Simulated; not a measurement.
## Ge wire along [110], 11 atoms a period, H-terminated: bands under strain

Aim: is the Ge wire along [110], 11 atoms a period, H-terminated a metal or a semiconductor?

Calculated with an electronic-structure code; DFT PBE, plane waves, PAW; relaxation of a wire's period, in the first sound run; inputs show where later runs differ.

### Step 1. The structure

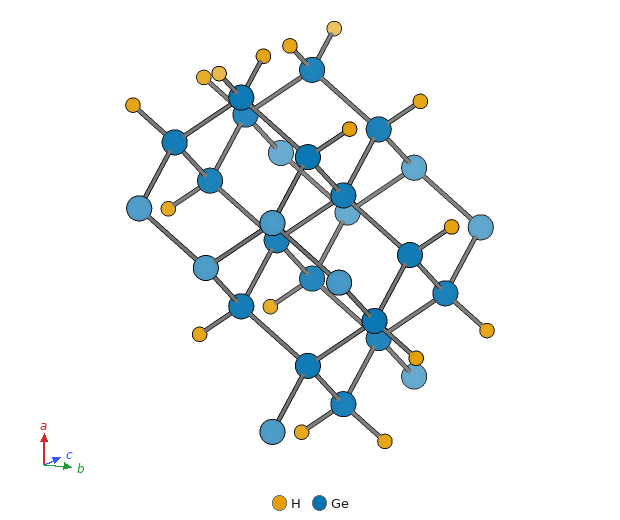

The starting structure, seen at a slant to the c axis (hydrogen orange, germanium blue). Some periodic images of atoms are drawn too.

The cell holds 21 atoms: 10 H and 11 Ge. Cell: a = 17.241 Å, b = 15.457 Å, c = 4.073 Å, α = 90.0°, β = 90.0°, γ = 90.0°. Vacuum lies along a and b. The structure's axis is c.

### Step 2. Relaxation of atoms and period

Band widths follow the bond lengths, so the wire is relaxed first. The atoms and the third cell vector are free; the box across stays fixed as vacuum. A Fermi-Dirac smearing is set since the result may be a metal. The pressure printed is a third of the stress's trace over the whole box, vacuum included; only the stress along the axis is relaxed.

The input, input.yaml:

```yaml
crystal:
  lattice:
    - [17.241, 0.0, 0.0]
    - [0.0, 15.457, 0.0]
    - [0.0, 0.0, 4.0729350596]
  atoms:
    - { symbol: H, position: [0.364248013, 0.78002665, 0.0] }
    - { symbol: H, position: [0.364248013, 0.351715568, 0.0] }
    - { symbol: Ge, position: [0.416487815, 0.434120605, 0.0] }
    - { symbol: Ge, position: [0.667053328, 0.302370102, 0.0] }
    - { symbol: H, position: [0.719293129, 0.219965064, 0.0] }
    - { symbol: Ge, position: [0.750575165, 0.434120605, 0.0] }
    - { symbol: H, position: [0.802814967, 0.434120605, 0.312731396] }
    - { symbol: H, position: [0.197204338, 0.648276146, 0.5] }
    - { symbol: H, position: [0.197204338, 0.483466071, 0.5] }
    - { symbol: Ge, position: [0.24944414, 0.565871109, 0.5] }
    - { symbol: Ge, position: [0.500009653, 0.697621612, 0.5] }
    - { symbol: Ge, position: [0.500009653, 0.434120605, 0.5] }
    - { symbol: H, position: [0.531291688, 0.219965064, 0.5] }
    - { symbol: H, position: [0.552249454, 0.78002665, 0.5] }
    - { symbol: Ge, position: [0.58353149, 0.302370102, 0.5] }
    - { symbol: Ge, position: [0.58353149, 0.565871109, 0.5] }
    - { symbol: H, position: [0.802814967, 0.434120605, 0.687268604] }
    - { symbol: Ge, position: [0.332965978, 0.565871109, 0.0] }
    - { symbol: Ge, position: [0.416487815, 0.697621612, 0.0] }
    - { symbol: Ge, position: [0.667053328, 0.565871109, 0.0] }
    - { symbol: H, position: [0.719293129, 0.648276146, 0.0] }
kpoints:
  mp_grid: { grid: [1, 1, 20] }
scf:
  occupations: { method: fermi_dirac, width: 0.05 }
hamiltonian:
  xc: pbe
relax:
  cell: { fix: [a, b, alpha, beta, gamma] }
  max_steps: 45
  f_tol: 0.03
```

Started as:

```bash
dft run input.yaml --threads 4 --pin off --max-ram 16384MiB --backend cpu --events-out ev --progress --plain --runs-dir out
```

Numbers of over 12 decimals in the logs are rounded to 6 here.

Log:

```text
Engine: dft, x86_64-unknown-linux-gnu
Pseudopotentials: kind: paw
Pseudopotential: H, paw, valence charge 1, recommended cutoff 420 eV (normal), H.paw
Pseudopotential: Ge, paw, valence charge 14, recommended cutoff 420 eV (normal), Ge.paw
Functional definition: PBE
  parameter kappa = 0.804
  parameter beta = 0.066725
  exchange = pbe_x(kappa = kappa, mu = beta*pi^2/3)
  correlation = pbe_c(beta = beta)
Crystal: 21 atoms, lattice volume = 1085.413 Å³
Basis set: ecut = 420 eV, 21223 PW (Γ), exchange–correlation on 240×216×60 points (8 copies of the dense FFT grid, shifted against one another)
Bands: 103, of which v1, the nominal top of the filled ones, is band 82 counted from 1 (81 counted from 0)
Symmetry: 2 space group operations
Space group: Pm (ITA 6), of the structure as read, at distance tolerance 1.0e-4 Å
k-points: 11 of 20
Non-local potential: H, projectors of the file, l = 0: 2, l = 1: 1
Non-local potential: Ge, projectors of the file, l = 0: 2, l = 1: 2, l = 2: 3, l = 3: 1
PAW form: soft (Blöchl's): semilocal exchange-correlation on the pseudo side does not see the compensation charge
PAW one-centre angular grid: H, 110 points (default); XC on 64 Gauss nodes
PAW one-centre angular grid: Ge, 590 points (default); XC on 64 Gauss nodes
Initial density: superposition of atomic densities (neutral atoms: chi_scale 0, normalization atom), corrected by the library's trained network
Initial wavefunctions: pseudopotential atomic-orbital guess
Functional: x = pbe(κ = 0.804, μ = 0.219515), c = pbe(β = 0.066725)
SCF iter   1: F=—  HF=-47401.045864 eV  |F-HF|=—  |Δ(HF+E_count)|=         —  Δρ=1.27e-3  dr2=3.50e-2  ethr=1.77e-3  ⟨swp⟩=6.7  Hψ=4630  notcnv=0  defer=11
preconditioner: auto → Resta (q_TF=auto, 1.991 Å⁻¹)  ε∞=1.4  [insulator: Δε(μ)=1.628 eV  Ē_g=21.653 eV  σ=0.050 eV  W_gap=1.00  n_scr=148 (ndim 8)  ℏωp=14.4 eV  f_vac=0.659  D(μ)=0.00/eV (n_scr^D=0)  ε∞_Penn≈1.4  vacuum switching on, ρ_ref=3.4e-2 e/Å³]
SCF iter   2: F=—  HF=-47401.046908 eV  |F-HF|=—  |Δ(HF+E_count)|=   1.04e-3  Δρ=5.96e-4  dr2=9.02e-3  ethr=2.14e-5  ⟨swp⟩=2.2  Hψ=2305  notcnv=0  defer=139
SCF iter   3: F=—  HF=-47401.048532 eV  |F-HF|=—  |Δ(HF+E_count)|=   1.62e-3  Δρ=3.12e-4  dr2=3.95e-3  ethr=5.50e-6  ⟨swp⟩=2.0  Hψ=1912  notcnv=0  defer=139
SCF iter   4: F=—  HF=-47401.049060 eV  |F-HF|=—  |Δ(HF+E_count)|=   5.29e-4  Δρ=1.18e-4  dr2=4.61e-4  ethr=2.41e-6  ⟨swp⟩=2.0  Hψ=1171  notcnv=0  defer=139
SCF iter   5: F=—  HF=-47401.049037 eV  |F-HF|=—  |Δ(HF+E_count)|=   2.36e-5  Δρ=5.51e-5  dr2=3.85e-5  ethr=2.81e-7  ⟨swp⟩=2.7  Hψ=1895  notcnv=0  defer=139
SCF iter   6: F=—  HF=-47401.049422 eV  |F-HF|=—  |Δ(HF+E_count)|=   3.85e-4  Δρ=2.40e-5  dr2=1.51e-5  ethr=2.35e-8  ⟨swp⟩=2.0  Hψ=2035  notcnv=0  defer=139
SCF iter   7: F=—  HF=-47401.049418 eV  |F-HF|=—  |Δ(HF+E_count)|=   3.25e-6  Δρ=1.05e-5  dr2=9.16e-7  ethr=9.22e-9  ⟨swp⟩=2.8  Hψ=1848  notcnv=0  defer=139
SCF iter   8: F=—  HF=-47401.049419 eV  |F-HF|=—  |Δ(HF+E_count)|=   1.13e-6  Δρ=3.74e-6  dr2=6.29e-7  ethr=5.58e-10  ⟨swp⟩=2.0  Hψ=1896  notcnv=0  defer=139
SCF iter   9: F=-47401.049419 eV  HF=-47401.049419 eV  |F-HF|=8.59e-9  |Δ(HF+E_count)|=   4.36e-8  Δρ=1.59e-6  dr2=3.38e-8  ethr=6.10e-11  ⟨swp⟩=3.0  Hψ=3555  notcnv=0
SCF 1 converged in 9 iterations: F = -47401.049419 eV  dr2 = 3.38e-8
  greatest PAW one-centre occupation: 0.998 electrons in one spin orbital (limit 2), on the Ge atom at site 5 (counted from 0), in its partial waves of l = 2
relax step   1: F+E_penalty+E_count = -47401.04941947 eV  Δ(F+E_penalty+E_count) = +0.000e0 eV  max|allowed force component| = 3.493e-1 eV/Å  Δτ_max = 0.0000 Å  P = -0.409 GPa  Ω = 1085.413 Å³  fix = [a, b, alpha, beta, gamma]  reactions: a -0.535, b -0.589 GPa; gamma +0.043 GPa/rad  (9 SCF iters, dr2 threshold 1.00e-7 eV, accepted)
Crystal: 21 atoms, lattice volume = 1105.817 Å³
Basis set: ecut = 420 eV, 21543 PW (Γ), exchange–correlation on 240×216×60 points (8 copies of the dense FFT grid, shifted against one another)
Initial density: handed on by an earlier stage of this run
Initial wavefunctions: those handed on with the density
iter 1 solved again at ethr=1.79e-4 eV; its pass at ethr=3.10e-3 eV (dr2=2.93e-1 eV) is discarded
SCF iter   1: F=—  HF=-47401.131644 eV  |F-HF|=—  |Δ(HF+E_count)|=         —  Δρ=6.74e-3  dr2=3.01e-1  ethr=1.79e-4  ⟨swp⟩=4.9  Hψ=5417  notcnv=0
preconditioner: auto → Resta (q_TF=auto, 1.985 Å⁻¹)  ε∞=1.4  [insulator: Δε(μ)=1.652 eV  Ē_g=21.811 eV  σ=0.050 eV  W_gap=1.00  n_scr=156 (ndim 8)  ℏωp=14.3 eV  f_vac=0.670  D(μ)=0.00/eV (n_scr^D=0)  ε∞_Penn≈1.4  vacuum switching on, ρ_ref=3.5e-2 e/Å³]
SCF iter   2: F=—  HF=-47401.091888 eV  |F-HF|=—  |Δ(HF+E_count)|=   3.98e-2  Δρ=3.03e-3  dr2=6.79e-2  ethr=1.79e-4  ⟨swp⟩=4.8  Hψ=1835  notcnv=0
SCF iter   3: F=—  HF=-47401.092093 eV  |F-HF|=—  |Δ(HF+E_count)|=   2.05e-4  Δρ=1.43e-3  dr2=4.64e-2  ethr=4.14e-5  ⟨swp⟩=3.2  Hψ=1734  notcnv=0  defer=73
SCF iter   4: F=—  HF=-47401.084177 eV  |F-HF|=—  |Δ(HF+E_count)|=   7.92e-3  Δρ=2.15e-4  dr2=8.67e-4  ethr=2.83e-5  ⟨swp⟩=2.5  Hψ=1363  notcnv=0  defer=152
SCF iter   5: F=—  HF=-47401.084362 eV  |F-HF|=—  |Δ(HF+E_count)|=   1.85e-4  Δρ=8.97e-5  dr2=2.01e-4  ethr=5.29e-7  ⟨swp⟩=2.8  Hψ=1872  notcnv=0  defer=152
SCF iter   6: F=—  HF=-47401.084345 eV  |F-HF|=—  |Δ(HF+E_count)|=   1.71e-5  Δρ=3.24e-5  dr2=1.45e-5  ethr=1.23e-7  ⟨swp⟩=2.0  Hψ=1169  notcnv=0  defer=152
SCF iter   7: F=—  HF=-47401.084348 eV  |F-HF|=—  |Δ(HF+E_count)|=   2.84e-6  Δρ=1.24e-5  dr2=2.40e-6  ethr=1.28e-9  ⟨swp⟩=5.0  Hψ=4020  notcnv=0
SCF iter   8: F=-47401.084348 eV  HF=-47401.084349 eV  |F-HF|=2.14e-7  |Δ(HF+E_count)|=   7.49e-7  Δρ=4.47e-6  dr2=4.60e-7  ethr=1.28e-9  ⟨swp⟩=4.1  Hψ=3214  notcnv=0
SCF 2 converged in 8 iterations: F = -47401.084348 eV  dr2 = 4.60e-7
relax step   2: F+E_penalty+E_count = -47401.08434847 eV  Δ(F+E_penalty+E_count) = -3.493e-2 eV  max|allowed force component| = 3.314e-1 eV/Å  Δτ_max = 0.1401 Å  P = +0.047 GPa  Ω = 1105.817 Å³  energy of the carried Pulay correction = -3.016e-3 eV  fix = [a, b, alpha, beta, gamma]  reactions: a +0.125, b +0.187 GPa; gamma -0.116 GPa/rad  (8 SCF iters, dr2 threshold 2.10e-6 eV, accepted)
Crystal: 21 atoms, lattice volume = 1095.066 Å³
Basis set: ecut = 420 eV, 21379 PW (Γ), exchange–correlation on 240×216×60 points (8 copies of the dense FFT grid, shifted against one another)
iter 1 solved again at ethr=3.49e-5 eV; its pass at ethr=3.10e-3 eV (dr2=5.72e-2 eV) is discarded
SCF iter   1: F=—  HF=-47401.156862 eV  |F-HF|=—  |Δ(HF+E_count)|=         —  Δρ=2.93e-3  dr2=5.65e-2  ethr=3.49e-5  ⟨swp⟩=2.7  Hψ=5014  notcnv=0
[...]
SCF 3 converged in 7 iterations: F = -47401.145672 eV  dr2 = 5.42e-7
relax step   3: F+E_penalty+E_count = -47401.14567228 eV  Δ(F+E_penalty+E_count) = -6.132e-2 eV  max|allowed force component| = 4.672e-2 eV/Å  Δτ_max = 0.0713 Å  P = -0.054 GPa  Ω = 1095.066 Å³  energy of the carried Pulay correction = -1.434e-3 eV  fix = [a, b, alpha, beta, gamma]  reactions: a -0.039, b -0.053 GPa; gamma +0.003 GPa/rad  (7 SCF iters, dr2 threshold 2.10e-6 eV, accepted)
[...]
relax step   4: F+E_penalty+E_count = -47401.14695825 eV  Δ(F+E_penalty+E_count) = -1.286e-3 eV  max|allowed force component| = 6.989e-3 eV/Å  Δτ_max = 0.0048 Å  P = -0.007 GPa  Ω = 1093.244 Å³  energy of the carried Pulay correction = -1.164e-3 eV  fix = [a, b, alpha, beta, gamma]  reactions: a -0.008, b -0.003 GPa; gamma -0.002 GPa/rad  (6 SCF iters, dr2 threshold 1.36e-7 eV, accepted)
Initial wavefunctions: pseudopotential atomic-orbital guess (no wavefunctions were taken with the density)
iter 1 solved again at ethr=3.75e-7 eV; its pass at ethr=3.10e-3 eV (dr2=6.16e-4 eV) is discarded
SCF iter   1: F=—  HF=-47401.103941 eV  |F-HF|=—  |Δ(HF+E_count)|=         —  Δρ=2.62e-4  dr2=2.11e-5  ethr=3.75e-7  ⟨swp⟩=3.0  Hψ=7473  notcnv=0
preconditioner: auto → Resta (q_TF=auto, 1.989 Å⁻¹)  ε∞=1.4  [insulator: Δε(μ)=1.682 eV  Ē_g=21.724 eV  σ=0.050 eV  W_gap=1.00  n_scr=148 (ndim 8)  ℏωp=14.4 eV  f_vac=0.662  D(μ)=0.00/eV (n_scr^D=0)  ε∞_Penn≈1.4  vacuum switching on, ρ_ref=3.4e-2 e/Å³]
SCF iter   2: F=—  HF=-47401.131834 eV  |F-HF|=—  |Δ(HF+E_count)|=   2.79e-2  Δρ=1.31e-4  dr2=8.19e-6  ethr=1.29e-8  ⟨swp⟩=3.3  Hψ=1892  notcnv=0
SCF iter   3: F=—  HF=-47401.143617 eV  |F-HF|=—  |Δ(HF+E_count)|=   1.18e-2  Δρ=5.76e-5  dr2=3.89e-6  ethr=4.99e-9  ⟨swp⟩=3.0  Hψ=1769  notcnv=0  defer=6
SCF iter   4: F=—  HF=-47401.147435 eV  |F-HF|=—  |Δ(HF+E_count)|=   3.82e-3  Δρ=1.77e-5  dr2=4.07e-7  ethr=2.37e-9  ⟨swp⟩=2.7  Hψ=1592  notcnv=0  defer=8
SCF iter   5: F=—  HF=-47401.148094 eV  |F-HF|=—  |Δ(HF+E_count)|=   6.59e-4  Δρ=3.86e-6  dr2=8.52e-8  ethr=2.48e-10  ⟨swp⟩=3.1  Hψ=1967  notcnv=0  defer=9
SCF iter   6: F=—  HF=-47401.148143 eV  |F-HF|=—  |Δ(HF+E_count)|=   4.93e-5  Δρ=1.12e-6  dr2=1.37e-8  ethr=5.19e-11  ⟨swp⟩=3.0  Hψ=1984  notcnv=0  defer=9
SCF iter   7: F=—  HF=-47401.148149 eV  |F-HF|=—  |Δ(HF+E_count)|=   5.82e-6  Δρ=3.87e-7  dr2=5.18e-9  ethr=8.34e-12  ⟨swp⟩=2.5  Hψ=1600  notcnv=0  defer=9
SCF iter   8: F=—  HF=-47401.148150 eV  |F-HF|=—  |Δ(HF+E_count)|=   9.67e-7  Δρ=9.51e-8  dr2=2.80e-10  ethr=3.16e-12  ⟨swp⟩=2.0  Hψ=1276  notcnv=0  defer=9
SCF iter   9: F=-47401.148150 eV  HF=-47401.148150 eV  |F-HF|=1.96e-10  |Δ(HF+E_count)|=   4.39e-8  Δρ=3.97e-8  dr2=3.01e-11  ethr=1.00e-12  ⟨swp⟩=4.0  Hψ=3270  notcnv=0
SCF 5 converged in 9 iterations: F = -47401.148150 eV  dr2 = 3.01e-11
relax step   5: F+E_penalty+E_count = -47401.14815019 eV  Δ(F+E_penalty+E_count) = -1.192e-3 eV  max|allowed force component| = 6.883e-3 eV/Å  Δτ_max = 0.0000 Å  P = -0.006 GPa  Ω = 1093.244 Å³  fix = [a, b, alpha, beta, gamma]  reactions: a -0.007, b -0.003 GPa; gamma -0.002 GPa/rad  stress off target by 7.79e-3 GPa on what of the cell is left free  SCF on the basis re-selected at this cell (its energy is not comparable with the rows above)  (9 SCF iters)
basis re-selected at this cell: Δ(F+E_penalty+E_count) = -1.192e-3 eV, ΔP = +0.001 GPa vs the last step (what re-selecting the basis moved, of the pressure what is left beyond the Pulay correction that the steps carried, after the strain that the cell walked since its last selection, with what the two solves' SCF thresholds leave and, on support functions, any second-order correction that the steps lacked; it is no m [...]
SCF converged after 9 iterations
Free energy (F): -47401.148150 eV
Harris-Foulkes:  -47401.148150 eV  (|F-HF|=1.96e-10)
Internal energy: -47401.148150 eV  (E = F + TS)
E sigma→0 (E₀):  -47401.148150 eV
Fermi energy:    -1.058531 eV
--- Per-component energies (eV) ---
  E_band       = -3187.430542
  E_kinetic    = 1351.525955
  E_local      = -92594.027662  (includes V_loc(G=0)·N_el)
  E_nonlocal   = 4626.408959
  E_hartree    = 43855.003658
  E_xc         = -913.965767
  E_vxc        = -817.059065  (∫ρ·V_xc dr)
  E_paw        = -22232.260801  (= ΣΔE_a)
  E_vpaw       = -3464.277525  (= ΣTr[D̂ρ^β])
  E_aug_tail   = -0.008996  (compensation charges beyond the density's cutoff)
  E_ewald      = 18506.176504
  E_smearing   = -0.000000  (= −TS)
  E_closure    = -0.000000  (closes the sum)
  Σ components = -47401.148150   (vs F -47401.148150, Δ=0.00e0)
--- Forces (eV/Å), atoms counted from 1 ---
  atom   1  H     -0.00081870    -0.00050273     0.00000000
  atom   2  H      0.00021235    -0.00133583     0.00000000
  atom   3  Ge     0.00086546     0.00205181    -0.00000000
  atom   4  Ge    -0.00191993     0.00170004    -0.00000000
  atom   5  H      0.00119302     0.00188111    -0.00000000
  atom   6  Ge    -0.00688283    -0.00081541     0.00000000
  atom   7  H     -0.00102951    -0.00002186     0.00594892
  atom   8  H     -0.00065587     0.00019221    -0.00000000
  atom   9  H      0.00133419    -0.00129566     0.00000000
  atom  10  Ge     0.00495189     0.00069208    -0.00000000
  atom  11  Ge    -0.00339527    -0.00262349     0.00000000
  atom  12  Ge    -0.00161484    -0.00122092     0.00000000
  atom  13  H     -0.00129566    -0.00078169     0.00000000
  atom  14  H     -0.00052922     0.00126242    -0.00000000
  atom  15  Ge     0.00290717     0.00227931    -0.00000000
  atom  16  Ge     0.00429988     0.00298435    -0.00000000
  atom  17  H     -0.00102951    -0.00002186    -0.00594892
  atom  18  Ge    -0.00203200    -0.00071305     0.00000000
  atom  19  Ge     0.00390948    -0.00004214     0.00000000
  atom  20  Ge     0.00007726    -0.00355863     0.00000000
  atom  21  H      0.00145289    -0.00011071     0.00000000
  max |Σ_I F_I| component: 6.42e-7 eV/Å
--- Stress (GPa, compression-positive) ---
       -0.007360       0.001744      -0.000000
        0.001744      -0.003278       0.000000
       -0.000000       0.000000      -0.007790
  P = ⅓ Tr σ = -0.0061 GPa (-0.061 kbar)
--- Relaxed structure (4 steps of the walk, 4 accepted, 1 SCFs on fresh bases) ---
  F+E_penalty+E_count = -47401.14815019 eV   max|allowed force component| = 6.883e-3 eV/Å   (the final SCF, on the basis selected at the relaxed cell)
  cell:  # Å, volume = 1093.2435 Å³
    - [17.241, 0, 0]
    - [0, 15.457, 0]
    - [0, 0, 4.102317]
  atoms:
    - { symbol: H, position: [0.366111, 0.776352, -8.763087274829418e-19] }
    - { symbol: H, position: [0.366968, 0.354832, -1.2790979254193419e-18] }
    - { symbol: Ge, position: [0.418950, 0.437218, -1.1579311740418383e-18] }
    - { symbol: Ge, position: [0.664517, 0.305094, 1.190902105845446e-18] }
    - { symbol: H, position: [0.716509, 0.222844, 1.3075328871157224e-18] }
    - { symbol: Ge, position: [0.746827, 0.434280, 1.7605785137218524e-18] }
    - { symbol: H, position: [0.801036, 0.434492, 0.297677] }
    - { symbol: H, position: [0.200530, 0.646185, 0.500000] }
    - { symbol: H, position: [0.200653, 0.484836, 0.500000] }
    - { symbol: Ge, position: [0.253956, 0.565537, 0.500000] }
    - { symbol: Ge, position: [0.498478, 0.694305, 0.500000] }
    - { symbol: Ge, position: [0.500173, 0.434843, 0.500000] }
    - { symbol: H, position: [0.531913, 0.223791, 0.500000] }
    - { symbol: H, position: [0.550829, 0.776321, 0.500000] }
    - { symbol: Ge, position: [0.584364, 0.305635, 0.500000] }
    - { symbol: Ge, position: [0.582829, 0.565472, 0.500000] }
    - { symbol: H, position: [0.801036, 0.434492, 0.702323] }
    - { symbol: Ge, position: [0.334016, 0.565647, -4.946131164782055e-19] }
    - { symbol: Ge, position: [0.418271, 0.694176, -8.388023743183232e-19] }
    - { symbol: Ge, position: [0.663988, 0.563520, 1.4397041243313503e-18] }
    - { symbol: H, position: [0.715858, 0.645916, 1.6132719616789708e-18] }
```

It took 77 s on 4 threads of Intel Xeon Platinum 8559C (Emerald Rapids), shared host; peak memory 2.7 GiB.

The steps of the relaxation:

| step | energy less that of the first step (eV) | largest force component (eV/Å) | pressure (GPa) | volume (Å³) |
| --- | --- | --- | --- | --- |
| 1 | 0.0000 | 0.3493 | -0.41 | 1085.41 |
| 2 | -0.0349 | 0.3314 | 0.05 | 1105.82 |
| 3 | -0.0963 | 0.0467 | -0.05 | 1095.07 |
| 4 | -0.0975 | 0.0070 | -0.01 | 1093.24 |
| 5* | -0.0987 | 0.0069 | -0.01 | 1093.24 |

Relaxation steps marked * repeat the geometry before them on a plane-wave basis chosen anew for their cell, so energy and pressure can jump there.

The run keeps the 2 symmetry operations that it works with, so distortions that break them were not tested.

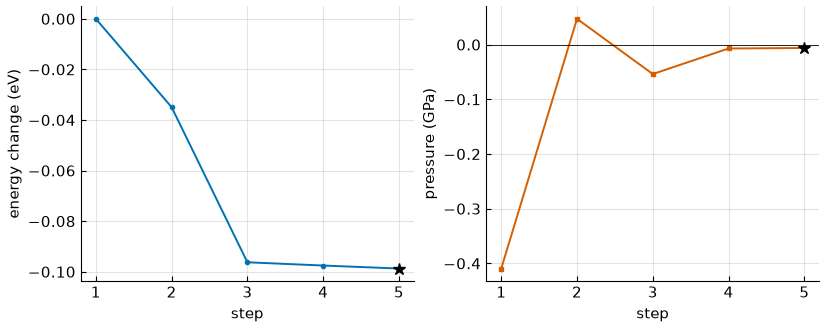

Energy and pressure along the relaxation. Stars mark steps on a basis chosen anew.

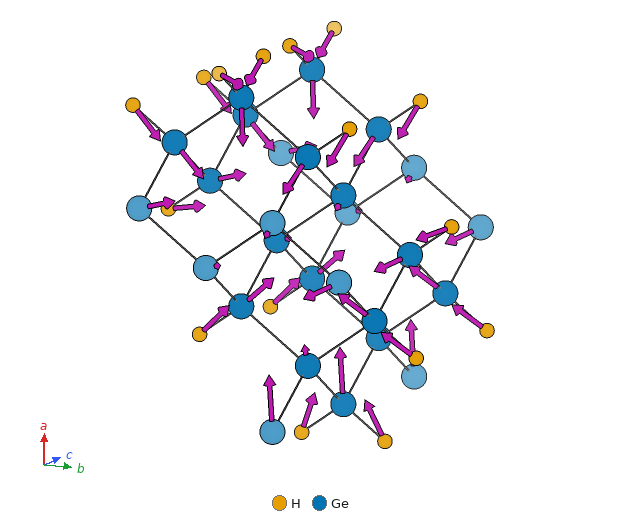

Displacements in the relaxation, exaggerated, measured against the changing cell; the longest in the cell stands for 0.08 Å. Some periodic images of atoms are drawn too.

| cell as run | before | after | change |
| --- | --- | --- | --- |
| c (Å) | 4.073 | 4.102 | +0.7 % |

The atoms that moved most (Å, along periodic axes as changes of fractional coordinates times the final cell, across vacuum about the mean position):

| atom | dx | dy | dz | length |
| --- | --- | --- | --- | --- |
| Ge10 | 0.078 | -0.005 | 0.000 | 0.078 |
| H21 | -0.059 | -0.036 | 0.000 | 0.070 |
| H17 | -0.031 | 0.006 | 0.062 | 0.069 |
| H7 | -0.031 | 0.006 | -0.062 | 0.069 |
| H2 | 0.047 | 0.048 | 0.000 | 0.067 |
| H8 | 0.057 | -0.032 | 0.000 | 0.066 |
| H5 | -0.048 | 0.044 | 0.000 | 0.065 |
| H1 | 0.032 | -0.057 | 0.000 | 0.065 |

Numbers from this step:

- cell length along the wire: 4.102 Å

The cell's length comes to 4.102 Å with spin left out.

(Continued in part 2 of 3.)

[Logs are printed without paths, hosts, clocks, repeated set-up lines and the standing remarks that a program may print on its own settings, such as how far it seeks lower states.]

[Hosts, paths, dates, database ids (printed as entryN), source tags and the programs' standing remarks are cut or masked in the printed files.]
